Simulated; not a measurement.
# Photoemission of amorphous Ge, part 4 of 6

How wide do site differences make the core lines of amorphous Ge?

DFT, PBEsol, plane-wave PAW, scalar-relativistic; PAW set soft_1.

So far. Step 4 (Dynamics at 1210 K): Beyond half the shortest lattice vector, 4.5 Å, g(r) counts periodic images.

## 5. Dynamics at 300 K

A short run with the thermostat set to 300 K, starting from rest and too brief to equilibrate, lets it settle further; the cutoff and mesh are cut down, since only a plausible structure is wanted.

The input, input.yaml:

```yaml
crystal:
  lattice:
    - [8.9779155195, 0.0, 0.0]
    - [0.0, 8.9779155195, 0.0]
    - [0.0, 0.0, 8.9779155195]
  atoms:
    - { symbol: Ge, position: [0.1635995018, 0.6846704057, 0.7679263342] }
    - { symbol: Ge, position: [-0.0734340947, 0.827877774, 0.7395592466] }
    - { symbol: Ge, position: [-0.1243206287, 0.1110522257, 0.0144178957] }
    - { symbol: Ge, position: [0.449587492, 0.8304506644, 0.1576399215] }
    - { symbol: Ge, position: [0.5101616384, 0.7064872125, 0.4321531257] }
    - { symbol: Ge, position: [0.4451996476, 1.1451696103, 0.7280488286] }
    - { symbol: Ge, position: [0.5954023118, 0.5104620654, 0.2051717583] }
    - { symbol: Ge, position: [0.6256306812, 0.9236977775, 0.5781085407] }
    - { symbol: Ge, position: [1.0602690963, 0.2877903143, -0.1306510677] }
    - { symbol: Ge, position: [0.2875929374, 1.2750894108, 1.0109974148] }
    - { symbol: Ge, position: [0.6883812735, 0.6776233653, 0.7876180747] }
    - { symbol: Ge, position: [0.5427691437, 0.450010672, 0.6117030681] }
    - { symbol: Ge, position: [0.9041972317, 0.5022452963, 0.7617414184] }
    - { symbol: Ge, position: [0.6956790712, 0.3155494445, -0.1775346307] }
    - { symbol: Ge, position: [0.4795889907, 0.5334183039, 0.9219229458] }
    - { symbol: Ge, position: [0.1041856713, 0.3052994448, 0.2520622702] }
    - { symbol: Ge, position: [-0.0947560823, 0.2990807915, 0.5543564442] }
    - { symbol: Ge, position: [0.5852863906, 1.240175641, 0.0627639817] }
    - { symbol: Ge, position: [-0.1449374018, 0.2748568809, 0.2752965926] }
    - { symbol: Ge, position: [1.2104620914, 0.249719421, 0.5209592893] }
    - { symbol: Ge, position: [0.5829005249, -0.0361646141, -0.0469023545] }
    - { symbol: Ge, position: [0.672031708, 0.9992269215, 0.2226642258] }
    - { symbol: Ge, position: [1.4203714922, 0.8012291194, 0.774844354] }
    - { symbol: Ge, position: [1.3744101546, -0.0265298914, 0.4244759087] }
    - { symbol: Ge, position: [0.6133252128, 0.1913337334, 0.4276477942] }
    - { symbol: Ge, position: [0.4358672365, 0.3141442717, 0.2774806555] }
    - { symbol: Ge, position: [0.8750122119, 1.0923762049, 0.7158352465] }
    - { symbol: Ge, position: [1.1851026442, 1.0206350288, 0.7251730409] }
    - { symbol: Ge, position: [0.7366473664, 0.7486473647, 0.0626482025] }
    - { symbol: Ge, position: [0.2437739365, 0.4197795396, -0.2669628047] }
kpoints:
  mp_grid: { grid: [1, 1, 1] }
scf:
  occupations: { method: fermi_dirac, width: 0.1 }
  n_extra_bands: 21
hamiltonian:
  xc: pbesol
  pseudopotentials: { kind: paw, paw: { folder: soft_1 }, xc_functional: pbe }
output:
  forces: true
basis:
  ecutwfc: 320
md:
  timestep: 2.5
  n_steps: 264
  ensemble: nvt_langevin
  temperature: 300
  seed: 0
```

On the command line:

```
$ dft run input.yaml --threads 8 --pin off --max-ram 23552MiB --backend cpu --events-out ev --progress --plain --runs-dir out
```

Numbers of over 12 decimals in the logs are rounded to 6 here.

The program printed:

```text
[...]
Crystal: 30 atoms, lattice volume = 723.647 Å³
Basis set: ecut = 320 eV, 9435 PW (Γ), exchange–correlation on 108×108×108 points (8 copies of the dense FFT grid, shifted against one another)
Bands: 231, of which v1, the nominal top of the filled ones, is band 210 counted from 1 (209 counted from 0)
Symmetry: 1 space group operations
k-points: 1
[...]
SCF iter   1: F=—  HF=-127601.092812 eV  |F-HF|=—  |Δ(HF+E_count)|=         —  Δρ=2.05e-2  dr2=5.84e0  ethr=3.10e-3  ⟨swp⟩=5.0  Hψ=799  notcnv=0
[...]
SCF iter  12: F=-127599.552042 eV  HF=-127599.552042 eV  |F-HF|=4.21e-9  |Δ(HF+E_count)|=   3.35e-8  Δρ=7.87e-7  dr2=1.08e-8  ethr=7.14e-12  ⟨swp⟩=4.0  Hψ=714  notcnv=0
SCF 1 converged in 12 iterations: F = -127599.552042 eV  dr2 = 1.08e-8
[...]
md step     0: t =     0.00 fs  T =     0.0 K  F+E_penalty+E_count = -127599.55204238 eV  E_kin = 0.000000 eV  (12 SCF iters)
[...]
SCF iter   5: F=-127599.574506 eV  HF=-127599.574506 eV  |F-HF|=1.42e-8  |Δ(HF+E_count)|=   8.36e-8  Δρ=1.03e-6  dr2=1.90e-8  ethr=7.14e-12  ⟨swp⟩=4.0  Hψ=792  notcnv=0
SCF 2 converged in 5 iterations: F = -127599.574506 eV  dr2 = 1.90e-8
md step     1: t =     2.50 fs  T =    21.3 K  F+E_penalty+E_count = -127599.57450642 eV  E_kin = 0.082571 eV  (5 SCF iters)
[...]
SCF iter   6: F=-127599.637166 eV  HF=-127599.637166 eV  |F-HF|=1.00e-8  |Δ(HF+E_count)|=   8.95e-9  Δρ=1.00e-6  dr2=1.62e-8  ethr=7.14e-12  ⟨swp⟩=4.0  Hψ=716  notcnv=0
SCF 3 converged in 6 iterations: F = -127599.637166 eV  dr2 = 1.62e-8
md step     2: t =     5.00 fs  T =    52.1 K  F+E_penalty+E_count = -127599.63716610 eV  E_kin = 0.202153 eV  (6 SCF iters)
[... from here on, the SCF cycles and remarks between the steps are left out ...]
md step     3: t =     7.50 fs  T =    76.4 K  F+E_penalty+E_count = -127599.72691064 eV  E_kin = 0.296359 eV  (7 SCF iters)
md step     4: t =    10.00 fs  T =   107.6 K  F+E_penalty+E_count = -127599.83979260 eV  E_kin = 0.417108 eV  (7 SCF iters)
md step     5: t =    12.50 fs  T =   162.2 K  F+E_penalty+E_count = -127599.98444204 eV  E_kin = 0.628931 eV  (6 SCF iters)
md step     6: t =    15.00 fs  T =   201.3 K  F+E_penalty+E_count = -127600.15002487 eV  E_kin = 0.780410 eV  (5 SCF iters)
md step     7: t =    17.50 fs  T =   234.1 K  F+E_penalty+E_count = -127600.31953235 eV  E_kin = 0.907775 eV  (6 SCF iters)
md step     8: t =    20.00 fs  T =   275.9 K  F+E_penalty+E_count = -127600.49374084 eV  E_kin = 1.069895 eV  (5 SCF iters)
md step     9: t =    22.50 fs  T =   332.3 K  F+E_penalty+E_count = -127600.67278863 eV  E_kin = 1.288676 eV  (5 SCF iters)
md step    10: t =    25.00 fs  T =   409.3 K  F+E_penalty+E_count = -127600.85102422 eV  E_kin = 1.587152 eV  (8 SCF iters)
md step    11: t =    27.50 fs  T =   423.8 K  F+E_penalty+E_count = -127601.01864542 eV  E_kin = 1.643567 eV  (5 SCF iters)
md step    12: t =    30.00 fs  T =   449.9 K  F+E_penalty+E_count = -127601.16899393 eV  E_kin = 1.744508 eV  (5 SCF iters)
md step    13: t =    32.50 fs  T =   476.1 K  F+E_penalty+E_count = -127601.30114748 eV  E_kin = 1.846265 eV  (5 SCF iters)
md step    14: t =    35.00 fs  T =   475.3 K  F+E_penalty+E_count = -127601.41654849 eV  E_kin = 1.843141 eV  (5 SCF iters)
md step    15: t =    37.50 fs  T =   508.8 K  F+E_penalty+E_count = -127601.51693856 eV  E_kin = 1.972930 eV  (5 SCF iters)
md step    16: t =    40.00 fs  T =   491.0 K  F+E_penalty+E_count = -127601.60056454 eV  E_kin = 1.904007 eV  (5 SCF iters)
md step    17: t =    42.50 fs  T =   502.7 K  F+E_penalty+E_count = -127601.66778421 eV  E_kin = 1.949255 eV  (5 SCF iters)
md step    18: t =    45.00 fs  T =   502.1 K  F+E_penalty+E_count = -127601.72532614 eV  E_kin = 1.947020 eV  (5 SCF iters)
md step    19: t =    47.50 fs  T =   487.4 K  F+E_penalty+E_count = -127601.77510188 eV  E_kin = 1.890004 eV  (5 SCF iters)
md step    20: t =    50.00 fs  T =   518.5 K  F+E_penalty+E_count = -127601.81745761 eV  E_kin = 2.010794 eV  (8 SCF iters)
md step    21: t =    52.50 fs  T =   495.3 K  F+E_penalty+E_count = -127601.85515769 eV  E_kin = 1.920602 eV  (5 SCF iters)
md step    22: t =    55.00 fs  T =   477.7 K  F+E_penalty+E_count = -127601.88788081 eV  E_kin = 1.852379 eV  (6 SCF iters)
md step    23: t =    57.50 fs  T =   479.0 K  F+E_penalty+E_count = -127601.91678680 eV  E_kin = 1.857649 eV  (6 SCF iters)
md step    24: t =    60.00 fs  T =   440.7 K  F+E_penalty+E_count = -127601.94209163 eV  E_kin = 1.709125 eV  (6 SCF iters)
md step    25: t =    62.50 fs  T =   414.2 K  F+E_penalty+E_count = -127601.96575156 eV  E_kin = 1.606219 eV  (6 SCF iters)
md step    26: t =    65.00 fs  T =   397.3 K  F+E_penalty+E_count = -127601.98743476 eV  E_kin = 1.540575 eV  (5 SCF iters)
md step    27: t =    67.50 fs  T =   378.9 K  F+E_penalty+E_count = -127602.00758211 eV  E_kin = 1.469121 eV  (5 SCF iters)
md step    28: t =    70.00 fs  T =   388.1 K  F+E_penalty+E_count = -127602.02724902 eV  E_kin = 1.504928 eV  (6 SCF iters)
md step    29: t =    72.50 fs  T =   400.8 K  F+E_penalty+E_count = -127602.04742533 eV  E_kin = 1.554402 eV  (5 SCF iters)
md step    30: t =    75.00 fs  T =   396.1 K  F+E_penalty+E_count = -127602.06964814 eV  E_kin = 1.535961 eV  (8 SCF iters)
md step    31: t =    77.50 fs  T =   403.8 K  F+E_penalty+E_count = -127602.09697083 eV  E_kin = 1.565991 eV  (6 SCF iters)
md step    32: t =    80.00 fs  T =   388.0 K  F+E_penalty+E_count = -127602.12704260 eV  E_kin = 1.504676 eV  (5 SCF iters)
md step    33: t =    82.50 fs  T =   386.2 K  F+E_penalty+E_count = -127602.15981302 eV  E_kin = 1.497510 eV  (5 SCF iters)
md step    34: t =    85.00 fs  T =   392.6 K  F+E_penalty+E_count = -127602.20032474 eV  E_kin = 1.522403 eV  (6 SCF iters)
md step    35: t =    87.50 fs  T =   412.4 K  F+E_penalty+E_count = -127602.24461977 eV  E_kin = 1.599034 eV  (6 SCF iters)
md step    36: t =    90.00 fs  T =   420.3 K  F+E_penalty+E_count = -127602.29093390 eV  E_kin = 1.629721 eV  (6 SCF iters)
md step    37: t =    92.50 fs  T =   412.1 K  F+E_penalty+E_count = -127602.33731306 eV  E_kin = 1.597858 eV  (5 SCF iters)
md step    38: t =    95.00 fs  T =   431.2 K  F+E_penalty+E_count = -127602.38097362 eV  E_kin = 1.671940 eV  (6 SCF iters)
md step    39: t =    97.50 fs  T =   431.5 K  F+E_penalty+E_count = -127602.42478477 eV  E_kin = 1.673222 eV  (6 SCF iters)
[...]
md step    80: t =   200.00 fs  T =   368.5 K  F+E_penalty+E_count = -127602.76731645 eV  E_kin = 1.429085 eV  (8 SCF iters)
md step    81: t =   202.50 fs  T =   350.6 K  F+E_penalty+E_count = -127602.76436597 eV  E_kin = 1.359518 eV  (5 SCF iters)
md step    82: t =   205.00 fs  T =   346.5 K  F+E_penalty+E_count = -127602.76129410 eV  E_kin = 1.343605 eV  (5 SCF iters)
md step    83: t =   207.50 fs  T =   332.4 K  F+E_penalty+E_count = -127602.76061325 eV  E_kin = 1.289144 eV  (5 SCF iters)
md step    84: t =   210.00 fs  T =   330.4 K  F+E_penalty+E_count = -127602.76328481 eV  E_kin = 1.281190 eV  (5 SCF iters)
md step    85: t =   212.50 fs  T =   322.6 K  F+E_penalty+E_count = -127602.76486621 eV  E_kin = 1.251149 eV  (5 SCF iters)
md step    86: t =   215.00 fs  T =   346.1 K  F+E_penalty+E_count = -127602.75759604 eV  E_kin = 1.341950 eV  (5 SCF iters)
md step    87: t =   217.50 fs  T =   344.8 K  F+E_penalty+E_count = -127602.74666512 eV  E_kin = 1.337104 eV  (5 SCF iters)
md step    88: t =   220.00 fs  T =   359.3 K  F+E_penalty+E_count = -127602.73779535 eV  E_kin = 1.393310 eV  (5 SCF iters)
md step    89: t =   222.50 fs  T =   357.2 K  F+E_penalty+E_count = -127602.73247463 eV  E_kin = 1.385265 eV  (5 SCF iters)
md step    90: t =   225.00 fs  T =   347.6 K  F+E_penalty+E_count = -127602.72998495 eV  E_kin = 1.347890 eV  (8 SCF iters)
SCF iter   1: F=—  HF=-127602.726749 eV  |F-HF|=—  |Δ(HF+E_count)|=         —  Δρ=7.25e-5  dr2=2.63e-5  ethr=4.68e-8  ⟨swp⟩=5.0  Hψ=737  notcnv=0
[...]
SCF iter   6: F=-127602.727113 eV  HF=-127602.727113 eV  |F-HF|=2.49e-9  |Δ(HF+E_count)|=   5.95e-9  Δρ=6.98e-7  dr2=3.67e-9  ethr=7.14e-12  ⟨swp⟩=4.0  Hψ=716  notcnv=0
SCF 92 converged in 6 iterations: F = -127602.727113 eV  dr2 = 3.67e-9
md step    91: t =   227.50 fs  T =   357.8 K  F+E_penalty+E_count = -127602.72711320 eV  E_kin = 1.387459 eV  (6 SCF iters)
SCF iter   1: F=—  HF=-127602.722787 eV  |F-HF|=—  |Δ(HF+E_count)|=         —  Δρ=7.13e-5  dr2=2.77e-5  ethr=6.25e-8  ⟨swp⟩=3.0  Hψ=729  notcnv=0
[...]
SCF iter   5: F=-127602.723161 eV  HF=-127602.723161 eV  |F-HF|=1.62e-8  |Δ(HF+E_count)|=   8.50e-8  Δρ=9.82e-7  dr2=2.16e-8  ethr=7.14e-12  ⟨swp⟩=3.0  Hψ=872  not
```

It took 5.8 min on 8 threads of Arm Neoverse V1, shared host; peak memory 0.7 GiB.

Rows from the run:

| time (fs) | T (K) | potential (meV/atom) |
| --- | --- | --- |
| 0.0 | 0 | 0.0 |
| 45.0 | 502 | -72.4 |
| 87.5 | 412 | -89.8 |
| 132.5 | 468 | -102.6 |
| 175.0 | 354 | -99.9 |
| 220.0 | 359 | -106.2 |
| 265.0 | 307 | -113.1 |
| 307.5 | 264 | -111.1 |
| 352.5 | 293 | -120.7 |
| 395.0 | 296 | -121.7 |
| 440.0 | 263 | -116.0 |
| 485.0 | 271 | -122.0 |
| 527.5 | 353 | -127.4 |
| 572.5 | 389 | -124.3 |
| 615.0 | 326 | -115.3 |
| 660.0 | 320 | -118.2 |

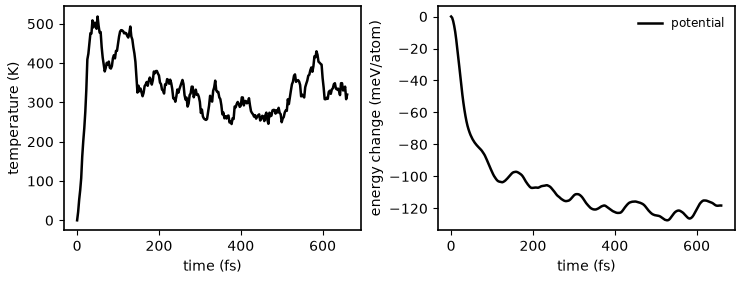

Temperature and energies against time.

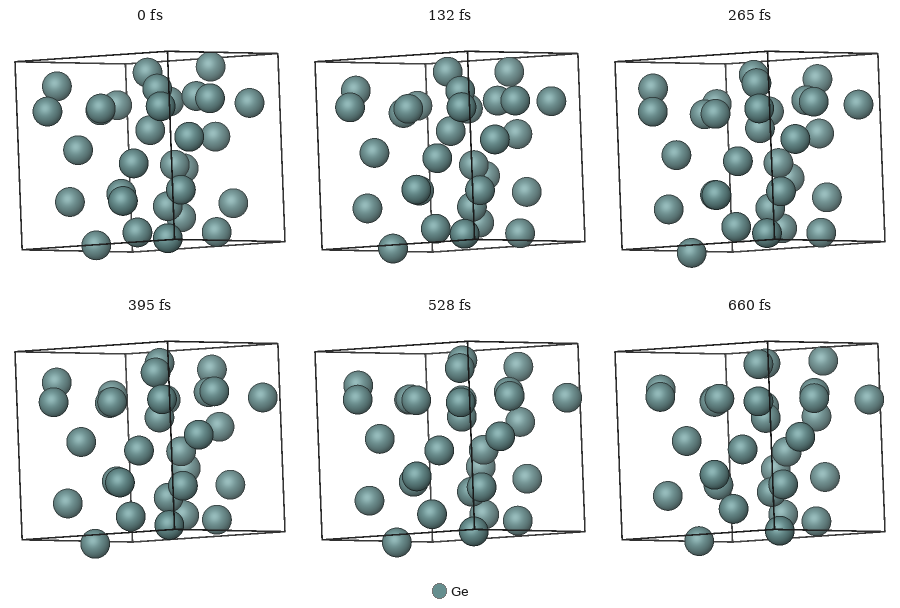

6 frames of the run.

Mean square displacement at the end: Ge 0.40 Å².

Positions (Å) and forces (eV/Å) at 660.0 fs:

```xyz
30
Lattice="8.978 0.000 0.000 0.000 8.978 0.000 0.000 0.000 8.978" Properties=species:S:1:pos:R:3:forces:R:3 pbc="T T T"
Ge    1.282    6.165    6.650   -0.327   -0.329   -0.018
Ge   -0.052    8.180    6.300   -0.071    0.065    0.154
Ge   -0.913    1.683    0.007    0.346    0.640   -0.250
Ge    3.751    7.988    1.100    0.119   -0.182   -0.248
Ge    5.185    6.485    3.996    0.298   -0.229    0.449
Ge    4.606   10.946    6.506   -1.057    0.574   -0.246
Ge    5.467    4.746    2.035   -0.030    0.770   -0.160
Ge    5.410    8.702    5.692    0.393   -0.858   -0.356
Ge    9.743    2.547   -1.816   -0.806    0.175   -0.201
Ge    2.817   11.340    8.787   -0.301    0.044   -0.066
Ge    6.826    6.652    6.719   -0.636   -0.035   -0.033
Ge    5.575    4.342    5.559   -0.288    0.781    0.245
Ge    8.313    4.545    6.357    0.153   -0.428    0.125
Ge    5.971    3.358   -0.884    0.703   -0.118    0.083
Ge    4.778    5.587    8.222   -0.207    0.445   -0.648
Ge    1.127    2.293    2.060   -0.149    0.436   -0.717
Ge   -0.244    2.715    4.461   -0.071   -0.062    0.729
Ge    5.224   10.909    1.207    0.258    0.004    0.125
Ge   -1.627    3.090    2.276    0.437   -0.399   -0.063
Ge   11.391    2.215    4.609   -0.117   -0.243    0.500
Ge    5.507    0.305   -0.626    0.370   -1.011   -0.368
Ge    5.733    8.757    2.785   -0.151   -0.059   -0.127
Ge   12.532    7.042    6.253    0.289   -0.135    0.326
Ge   11.949   -0.378    3.309    0.059   -0.073    0.581
Ge    5.669    2.229    4.026   -0.395    0.008   -0.048
Ge    3.514    3.139    2.463   -0.046   -0.094    0.634
Ge    7.412   10.228    6.215    0.939    0.757   -0.063
Ge   11.240    9.396    6.700    0.063   -0.113   -0.466
Ge    6.253    7.204    0.623    0.092   -0.396    0.142
Ge    2.826    4.034   -2.504    0.134    0.063   -0.015
```

From the last frames. The pair distribution g(r), Ge–Ge by r; read off at these points:

| r (Å) | pair distribution g(r), Ge–Ge |
| --- | --- |
| 2.250 | 0 |
| 2.500 | 2.11 |
| 2.662 | 3.85 |
| 2.750 | 2.87 |
| 3.000 | 1.54 |
| 3.250 | 0.390 |
| 3.500 | 0.674 |
| 3.637 | 1.04 |
| 3.750 | 0.918 |
| 4.000 | 0.730 |
| 4.250 | 1.01 |
| 4.500 | 0.585 |
| 4.750 | 1.18 |
| 5.000 | 0.944 |
| 5.212 | 1.71 |
| 5.250 | 1.49 |
| 5.500 | 1.27 |
| 5.750 | 1.09 |

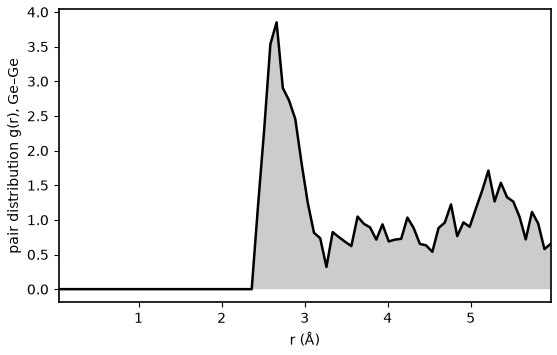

Pair distribution g(r), Ge–Ge against r.

Beyond half the shortest lattice vector, 4.5 Å, g(r) counts periodic images.

This step gave:

* free energy: -127603.0984 eV
* energy at zero smearing: -127603.0727 eV
* smearing term TS: 0.05148 eV
* Fermi energy: 7.533 eV
* gap by band count: 0.7759 eV

## 6. Relaxation

The quenched cell is relaxed to a local minimum.

The input, input.yaml:

```yaml
crystal:
  lattice:
    - [8.9779155195, 0.0, 0.0]
    - [0.0, 8.9779155195, 0.0]
    - [0.0, 0.0, 8.9779155195]
  atoms:
    - { symbol: Ge, position: [0.1428307722, 0.6866491196, 0.740738116] }
    - { symbol: Ge, position: [-0.0057659826, 0.9111179411, 0.7017764324] }
    - { symbol: Ge, position: [-0.1017386872, 0.1874142723, 0.0007958704] }
    - { symbol: Ge, position: [0.4178260193, 0.8897302165, 0.1225308271] }
    - { symbol: Ge, position: [0.5775548584, 0.7223516546, 0.445076772] }
    - { symbol: Ge, position: [0.513051386, 1.2192332039, 0.7246581999] }
    - { symbol: Ge, position: [0.6089679031, 0.528614137, 0.2266356833] }
    - { symbol: Ge, position: [0.6025772637, 0.9693218047, 0.633961533] }
    - { symbol: Ge, position: [1.085262759, 0.2836664872, -0.2023223222] }
    - { symbol: Ge, position: [0.3137662554, 1.26309679, 0.9787775368] }
    - { symbol: Ge, position: [0.7602775889, 0.7409018235, 0.7484120729] }
    - { symbol: Ge, position: [0.6209445829, 0.4836214875, 0.6191823005] }
    - { symbol: Ge, position: [0.9259181809, 0.5062688794, 0.708083373] }
    - { symbol: Ge, position: [0.6651047474, 0.3739777566, -0.0984386915] }
    - { symbol: Ge, position: [0.5321731436, 0.6223389094, 0.9157535804] }
    - { symbol: Ge, position: [0.1255389142, 0.2554136273, 0.2294135195] }
    - { symbol: Ge, position: [-0.0271685155, 0.3023996538, 0.4969413579] }
    - { symbol: Ge, position: [0.5818574894, 1.2150520745, 0.1344296295] }
    - { symbol: Ge, position: [-0.1812643556, 0.3442118163, 0.2535123356] }
    - { symbol: Ge, position: [1.2688014839, 0.2467623814, 0.5133553476] }
    - { symbol: Ge, position: [0.6134385586, 0.0339666169, -0.0697016816] }
    - { symbol: Ge, position: [0.6386097699, 0.9753570084, 0.3102599652] }
    - { symbol: Ge, position: [1.3959246271, 0.7843710655, 0.6965134178] }
    - { symbol: Ge, position: [1.3309342662, -0.0421103458, 0.3685846985] }
    - { symbol: Ge, position: [0.6314670102, 0.2482246842, 0.4484801097] }
    - { symbol: Ge, position: [0.391417064, 0.3495863401, 0.2743105892] }
    - { symbol: Ge, position: [0.8255963112, 1.1392089117, 0.6922085381] }
    - { symbol: Ge, position: [1.2519350853, 1.046524042, 0.7463310129] }
    - { symbol: Ge, position: [0.6964819616, 0.8023579887, 0.0694247762] }
    - { symbol: Ge, position: [0.3147304201, 0.4492733139, -0.2789460299] }
kpoints:
  mp_grid: { grid: [2, 2, 2] }
scf:
  occupations: { method: fermi_dirac, width: 0.03 }
  n_extra_bands: 23
hamiltonian:
  xc: pbesol
  pseudopotentials: { kind: paw, paw: { folder: soft_1 }, xc_functional: pbe }
output:
  forces: true
relax:
  f_tol: 0.05
  max_steps: 60
```

The program printed:

```text
[...]
Crystal: 30 atoms, lattice volume = 723.647 Å³
Basis set: ecut = 420 eV, 14147 PW (Γ), exchange–correlation on 128×128×128 points (8 copies of the dense FFT grid, shifted against one another)
Bands: 233, of which v1, the nominal top of the filled ones, is band 210 counted from 1 (209 counted from 0)
Symmetry: 1 space group operations
[...]
k-points: 8
[...]
- { symbol: Ge, position: [0.419020, 0.639906, 0.327400] }
    - { symbol: Ge, position: [0.516083, 1.302993, 0.677087] }
    - { symbol: Ge, position: [0.678013, 0.636662, 0.210731] }
    - { symbol: Ge, position: [0.531023, 0.936142, 0.671463] }
[...]
- { symbol: Ge, position: [0.880244, 1.024835, 0.630013] }
    - { symbol: Ge, position: [1.292811, 1.084762, 0.693876] }
    - { symbol: Ge, position: [0.761183, 0.909588, 0.216849] }
    - { symbol: Ge, position: [0.321813, 0.498137, -0.205054] }
[key lines of the parts left out:]
SCF converged after 6 iterations
Free energy (F): -127595.322639 eV
Fermi energy:    7.437498 eV
```

Wall time 5.9 min (8 threads); peak memory 5.8 GiB.

Step by step (22 of 32):

| step | energy less that of the first step (eV) | largest force component (eV/Å) |
| --- | --- | --- |
| 1 | 0.0000 | 0.9698 |
| 2 | -1.2505 | 0.4429 |
| 4 | -2.1375 | 0.2675 |
| 5 | -2.4525 | 0.2874 |
| 7 | -2.9258 | 0.1905 |
| 8 | -3.0825 | 0.1974 |
| 10 | -3.3657 | 0.2604 |
| 11 | -3.5313 | 0.1465 |
| 13 | -3.8612 | 0.1389 |
| 14 | -3.9934 | 0.1153 |
| 16 | -4.2093 | 0.1440 |
| 17 | -4.3019 | 0.1247 |
| 19 | -4.5487 | 0.2879 |
| 20 | -4.6504 | 0.1275 |
| 22 | -4.7345 | 0.0812 |
| 23 | -4.7530 | 0.0621 |
| 25 | -4.7883 | 0.0587 |
| 26 | -4.8281 | 0.1428 |
| 28 | -4.8926 | 0.1232 |
| 29 | -4.9200 | 0.0666 |
| 31 | -4.9387 | 0.0550 |
| 32 | -4.9437 | 0.0392 |

The atoms that moved most (Å):

| atom | dx | dy | dz | length |
| --- | --- | --- | --- | --- |
| Ge12 | 0.799 | 1.349 | 1.129 | 1.932 |
| Ge5 | -1.423 | -0.740 | -1.056 | 1.921 |
| Ge2 | 1.235 | -0.162 | -1.221 | 1.744 |
| Ge29 | 0.581 | 0.963 | 1.324 | 1.737 |
| Ge11 | 1.184 | 0.670 | 0.929 | 1.647 |
| Ge23 | 0.677 | -1.077 | -0.811 | 1.509 |
| Ge9 | -1.211 | -0.605 | 0.519 | 1.450 |
| Ge16 | 0.565 | -1.084 | -0.348 | 1.271 |

This step gave:

```
free energy             : -127595.3226 eV
energy at zero smearing : -127595.3127 eV
smearing term TS        : 0.01996 eV
Fermi energy            : 7.437 eV
```

The relaxation ends 165 meV an atom lower, with a largest force component of 0.039 eV/Å.

(Part 4 of 6 ends here.)

[Logs are printed without paths, hosts, clocks, repeated set-up lines and the standing remarks that a program may print on its own settings, such as how far it seeks lower states.]

[Hosts, paths, dates, database ids (printed as entryN), source tags and the programs' standing remarks are cut or masked in the printed files.]

[Maps of the electrostatic potential energy from the program leave out the sawtooth potential of an applied field or a dipole correction, so their vacuum need not be flat; work functions include it.]
